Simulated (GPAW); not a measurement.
# Screening of a field by 2H-VS2 monolayer, part 2 of 2

Wanted: the out-of-plane polarisability of 2H-VS2 monolayer.

GPAW 26.7.0; GPAW, PAW setups; layer in a repeated cell with vacuum, relaxation of atoms and in-plane cell (the session's first sound run).

So far, dipole along the normal (e·Å): step 2 (relaxation) -5.9e-5; step 3 (the slab's potential) 7.5e-5; step 4 (field on) -0.0492; step 5 (In a field) -0.0246.

## (8) In a field (continued)

Level of this step: GPAW, PAW setups; slab in vacuum (GPAW).

Table of electrostatic potential energy of an electron (without an applied field's), less the Fermi level, planar mean by z:

```csv
z (Å),"electrostatic potential energy of an electron (without an applied field's), less the Fermi level, planar mean (eV)"
0,5.95
2,6.20
4,6.20
6,6.20
8,3.96
10,-7.37
12,-18.5
14,5.61
16,5.70
18,5.70
20,5.70
```

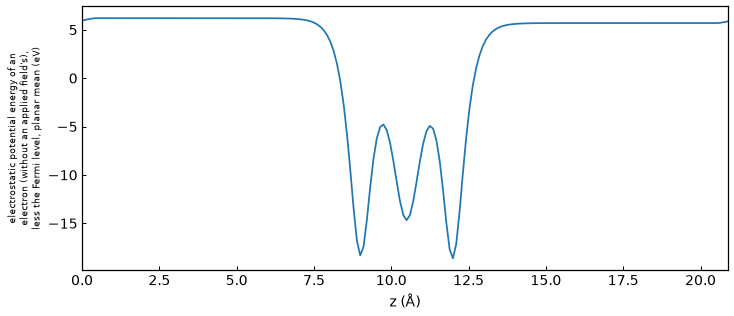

Electrostatic potential energy of an electron (without an applied field's), less the Fermi level, planar mean, plotted against z.

The dipole is now 0.0246 e Å, against 7.5e-5 in the run without a field.

## (9) Field on

run.py reads:

```python
import json
import numpy as np
from ase import Atoms
from gpaw import GPAW, PW
from gpaw.external import ConstantElectricField

slab = Atoms(
    ['S', 'V', 'S'],
    positions=[
        [-0.00000, 1.83924, 9.00000],
        [0.00000, 0.00000, 10.49481],
        [-0.00000, 1.83924, 11.98960]],
    cell=[[3.18565, 0.0, 0.0], [-1.59282, 2.75885, 0.0], [0.0, 0.0, 20.9896]],
    pbc=[True, True, False],
    magmoms=[0.0, 1.0, 0.0])

slab.calc = GPAW(mode=PW(400), xc='PBE', kpts={'size': (12, 12, 1), 'gamma': True},
                 occupations={'name': 'fermi-dirac', 'width': 0.05}, nbands='160%',
                 convergence={'density': 1e-05}, maxiter=200,
                 poissonsolver={'dipolelayer': 'xy'},
                 external=ConstantElectricField(0.2, [0, 0, 1]),
                 symmetry={'tolerance': 1e-3}, txt='slab.txt')
result = {}
energy = slab.get_potential_energy()
fermi = slab.calc.get_fermi_level()
v = slab.calc.get_electrostatic_potential().mean((0, 1)) - fermi
n = slab.calc.get_pseudo_density().mean((0, 1))
L = slab.cell[2, 2]
z = np.arange(len(v)) * L / len(v)
low, high = slab.positions[:, 2].min(), slab.positions[:, 2].max()
below, above = np.interp([low - 6.8, high + 6.8], z, v)
slopes = [np.interp(x, z, np.gradient(v, z)) for x in (low - 6.8, high + 6.8)]
eps = np.array([[slab.calc.get_eigenvalues(k, s) for k in range(len(slab.calc.get_ibz_k_points()))]
                for s in range(slab.calc.get_number_of_spins())]) - fermi
top, bottom = eps[eps < 0].max(), eps[eps > 0].min()
dipole = slab.get_dipole_moment()[2]
print(f'energy {energy:.4f} eV, Fermi level {fermi:.4f} eV, dipole {dipole:.5f} e A')
print(f'potential 6.8 A off the faces, from the Fermi level: lower {below:.4f} eV, upper {above:.4f} eV')
print(f'slope of the potential there: lower {slopes[0]:.5f}, upper {slopes[1]:.5f} eV/A')
print(f'nearest levels on the mesh: {top:.4f} and {bottom:.4f} eV')
print('magnetic moment', round(slab.get_magnetic_moment(), 3))
result.update(energy=energy, fermi=fermi, dipole=dipole, below=below, above=above, slopes=slopes, edges=[top, bottom],
              z=z.tolist(), v=v.tolist(), n=n.tolist(), positions=slab.positions.tolist(),
              forces=slab.get_forces(apply_constraint=False).tolist(), moments=slab.get_magnetic_moments().tolist())
json.dump(result, open('result.json', 'w'))
```

Run with:

```console
> OMP_NUM_THREADS=1 OPENBLAS_NUM_THREADS=1 python run.py
```

What it wrote:

```text
energy -19.2857 eV, Fermi level -2.4752 eV, dipole 0.04916 e A
potential 6.8 A off the faces, from the Fermi level: lower 6.4585 eV, upper 5.4463 eV
slope of the potential there: lower 0.00001, upper -0.00001 eV/A
nearest levels on the mesh: -0.0313 and 0.0163 eV
magnetic moment 0.954
```

Wall time 3.5 min (1 thread of Arm Neoverse V2, shared host); peak memory 0.4 GiB.

The dipole is now 0.0492 e Å, against 7.5e-5 in the run without a field.

## (10) In a field

Edit run.py of step 9 so:

```diff
@@ -20,3 +20,3 @@
                  poissonsolver={'dipolelayer': 'xy'},
-                 external=ConstantElectricField(0.2, [0, 0, 1]),
+                 external=ConstantElectricField(0.3, [0, 0, 1]),
                  symmetry={'tolerance': 1e-3}, txt='slab.txt')
```

What it wrote:

```text
energy -19.2919 eV, Fermi level -2.4769 eV, dipole 0.07376 e A
potential 6.8 A off the faces, from the Fermi level: lower 6.7142 eV, upper 5.1956 eV
slope of the potential there: lower 0.00001, upper -0.00002 eV/A
nearest levels on the mesh: -0.0310 and 0.0164 eV
magnetic moment 0.954
```

Wall time 3.5 min (1 thread); peak memory 0.4 GiB.

Table of electrostatic potential energy of an electron (without an applied field's), less the Fermi level, planar mean by z:

```csv
z (Å),"electrostatic potential energy of an electron (without an applied field's), less the Fermi level, planar mean (eV)"
0,5.95
2,6.71
4,6.71
6,6.71
8,4.40
10,-7.28
12,-18.8
14,5.11
16,5.20
18,5.20
20,5.20
```

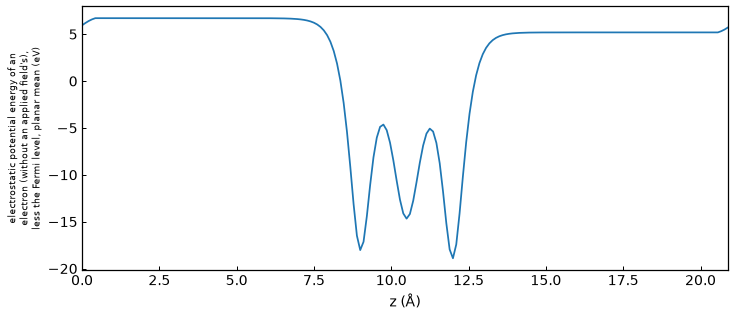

Electrostatic potential energy of an electron (without an applied field's), less the Fermi level, planar mean against z.

The dipole is now 0.0738 e Å, against 7.5e-5 in the run without a field.

## (11) The series

The members are put on one axis.

This step: induced dipole against applied field (GPAW 26.7.0).

The dipole along the normal by field:

```csv
field (V/Å),dipole along the normal (e·Å)
-0.200,-0.0492
-0.100,-0.0246
-0.050,-0.0123
0.000,7.5e-5
0.050,0.0123
0.100,0.0246
0.200,0.0492
0.300,0.0738
```

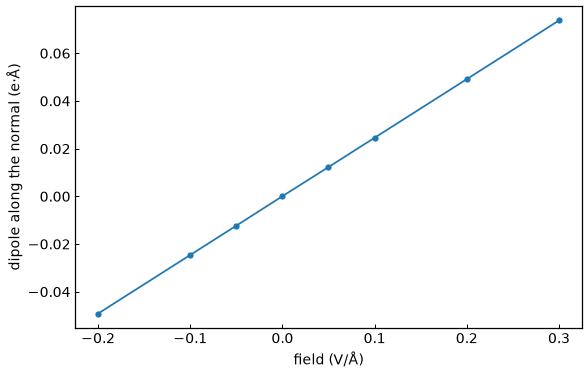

Dipole along the normal against field.

## (12) Outcome

```json
{
  "work function, both faces": "5.95 eV",
  "dipole along the normal": "7.5e-5 e Å, near the numerical noise",
  "induced dipole per field": "0.246 e Å per V/Å",
  "out-of-plane polarisability per area, α/(ε0 A)": "5.06 Å"
}
```

**Reading.** The field induces 0.246 e Å per V/Å, a polarisable thickness α/(ε0 A) of 5.06 Å beside 2.99 Å between the outermost nuclei. A perfect conductor would give the distance between its two image planes; a dielectric of thickness t gives t(1 - 1/ε). The induced dipole is linear in the field over this range. One magnetic start was tried; another order may lie lower. The layer's cell and atoms come from the relaxation; spin-orbit coupling and temperature are left out.

[Logs are printed without paths, hosts, clocks, repeated set-up lines and the standing remarks that a program may print on its own settings, such as how far it seeks lower states.]

[Hosts, paths, dates, database ids (printed as entryN), source tags and the programs' standing remarks are cut or masked in the printed files.]
